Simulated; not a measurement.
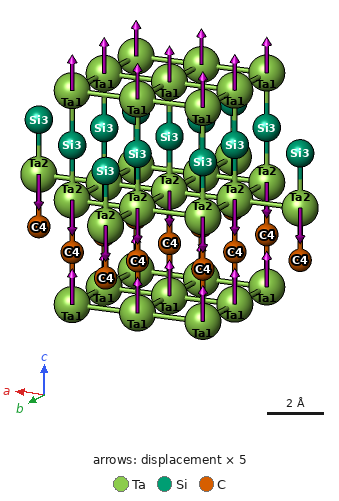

This is a relaxation of crystalline Ta2SiC (a generated structure, set up in P4/mmm) (coarse preliminary run). The starting structure is drawn; purple arrows show the displacements (the part carried along by the change of the cell is left out), 5 times their true length.

The picture is a ball-and-stick view of the atoms within 5.8 Å of the atom that moves most (axes of the cell of the calculation), seen from a free direction.

Computed with DFT PBE, scalar-relativistic, plane waves, PAW.

Input file:
```yaml
crystal:
  lattice:
    - [2.6002437, 0.0, 0.0]
    - [0.0, 2.6002437, 0.0]
    - [0.0, 0.0, 7.93207054]
  atoms:
    - { symbol: Ta, position: [0.0, 0.0, 0.75566827] }
    - { symbol: Ta, position: [0.0, 0.0, 0.24433173] }
    - { symbol: Si, position: [0.0, 0.0, 0.5] }
    - { symbol: C, position: [0.0, 0.0, 0.0] }
basis:
  ecutwfc: 420
kpoints:
  mp_grid: { grid: [6, 6, 2] }
hamiltonian:
  xc: pbe
scf:
  occupations: { method: gaussian, width: 0.1 }
  lower_state_search: "off"
output:
  forces: true
  stress: true
  eigenvalues: true
relax:
  adjacent_minimum: "off"
  f_tol: 0.04
  max_steps: 70
  cell: { stress_tol: 0.4 }
```

Command:
```bash
dft run input.yaml --threads 1 --pin off --max-ram 2048MiB --backend cpu --events-out ev --progress --plain --runs-dir out
```

> Describe the change and its energy.

Over 8 accepted moves (10 points after the start) the energy falls by 1409 meV per atom. Largest force component: 8.8 eV/Å at the start, 0.0012 eV/Å at the end. The pressure goes from 72.86 to 0.03 GPa. At 2 points the geometry stayed and the basis and grid were re-selected for the new cell (energy shift of 13.5 meV per atom at most each time). The largest moves relative to the cell, 0.27 Å, are those of Ta1 and Ta2. Ta2 goes along −c. Si and C stay in place. The drawn cell changes as follows: a = b 2.600 → 2.720 Å (+4.6 %), c 7.932 → 9.480 Å (+19.5 %); the volume changes by +30.8 %. Some distances before and after: Ta1–Si3 2.028 → 2.695 Å, Ta1–Ta1 2.600 → 2.720 Å, Ta1–C4 1.938 → 2.045 Å. The space group stays P4/mmm (No. 123).

Limits of the set-up: the k-point mesh may be coarse for a cell with partly filled bands.

Timing: the PBE cell relaxation behind this (4 atoms in its input) took 19 s of wall time on one thread of Intel Xeon Platinum 8488C (Sapphire Rapids), with a peak memory of 0.4 GiB. The host was shared, and the program was a development build.
